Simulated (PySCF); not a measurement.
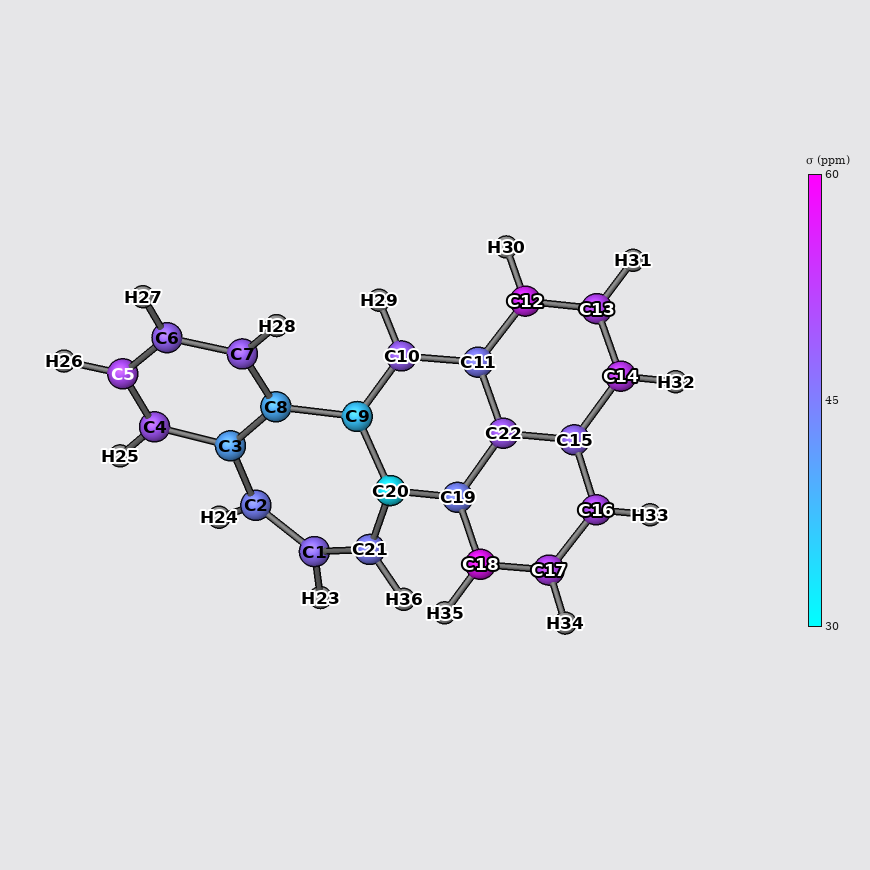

Atoms are coloured by their isotropic NMR shieldings (C only, the others grey). The computed structure is the end point of a GFN2-xTB optimisation. No frequency run is at hand to confirm it as a minimum. Properties computed with GIAO PBE/pcSseg-1 NMR shielding, non-relativistic, gas phase (PySCF 2.14.0).

Which C atom is the most shielded (lowest chemical shift)?

C18 (57.8 ppm).

Which C atom is the least shielded (highest chemical shift)?

C20 (32.8 ppm).

How wide is the range of C shifts?

25.0 ppm.

Give the isotropic NMR shieldings of the C atoms atom by atom.

| atom | σ (ppm) |
| --- | --- |
| C1 | 46.9 |
| C2 | 44.4 |
| C3 | 40.2 |
| C4 | 49.6 |
| C5 | 51.1 |
| C6 | 48.0 |
| C7 | 48.6 |
| C8 | 39.1 |
| C9 | 36.6 |
| C10 | 48.5 |
| C11 | 45.0 |
| C12 | 55.6 |
| C13 | 52.1 |
| C14 | 53.4 |
| C15 | 47.5 |
| C16 | 51.4 |
| C17 | 52.2 |
| C18 | 57.8 |
| C19 | 44.2 |
| C20 | 32.8 |
| C21 | 44.9 |
| C22 | 49.4 |

Timing: the PBE/pcSseg-1 NMR shielding run behind this (36 atoms in its input) took 42 s on one thread of Arm Neoverse V2, with a peak memory of 0.68 GiB. The host was shared, so the time is rough.
